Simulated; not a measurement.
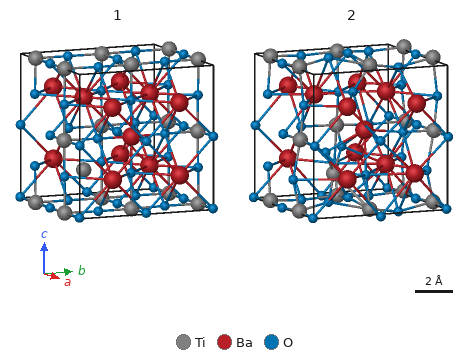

Two geometries of a defect cell of composition Ti8Ba8O24, drawn at one scale. One is the start of a relaxation, the other its converged end. The picture is a ball-and-stick view of the cell of the calculation (origin shifted), seen slightly off an axis.

Method: DFT, PBEsol, PAW, plane waves. Settings: plane-wave cutoff 420 eV; k-point mesh 1 × 1 × 1; mesh shifted by (0.25, 0.25, 0.25); no spin polarisation; atoms relaxed in a fixed cell; force threshold 0.03 eV/Å; at most 80 steps.

Which of the two is the end point?

Answer. Structure 2 is the relaxed one. The atoms of the start lie slightly off their symmetric places, so part of the fall in energy undoes that. Over 13 geometry steps the energy falls by 14.701 eV per cell of the calculation. The largest force component goes from 7.5 to 0.018 eV/Å. The largest move is that of an O atom, 0.96 Å roughly along [−1 −1 −2]. By element the largest moves are O 0.96 Å, Ti 0.95 Å, Ba 0.39 Å. The cell stays as it was. Some distances before and after: Ba–O 2.777 → 3.856 Å, Ba–O 2.815 → 3.791 Å, O–Ti 2.832 → 1.868 Å, O–Ti 2.800 → 1.859 Å. New bonds form, among them: O–Ti (2.77 → 1.88 Å), O–Ti (2.80 → 1.86 Å), O–Ti (2.80 → 2.03 Å), O–Ti (2.83 → 1.87 Å). Bonds break, among them: Ba–O (2.78 → 3.86 Å), Ba–O (2.81 → 3.79 Å). Among the angles between lasting bonds that change: Ti–O–Ba 178.4° → 119.2°, Ti–O–Ba 178.7° → 123.4°, Ti–O–Ba 177.7° → 131.4°.

Limits of the set-up: the periodic images lie only 7.9 Å apart, so the values are limited by the cell's size.

The PBEsol relaxation behind this (40 atoms in its input) needed 16 s of wall time on one NVIDIA H100 GPU, with 4 threads of AMD EPYC 7R13. Command: `dft run in.yaml --threads 4 --pin off --max-ram 61750MiB --runs-dir r --events-out ev --progress --plain --backend cuda --devices 0, --max-vram 37GiB`. The host was shared, so the time is rough. The program was a development build.
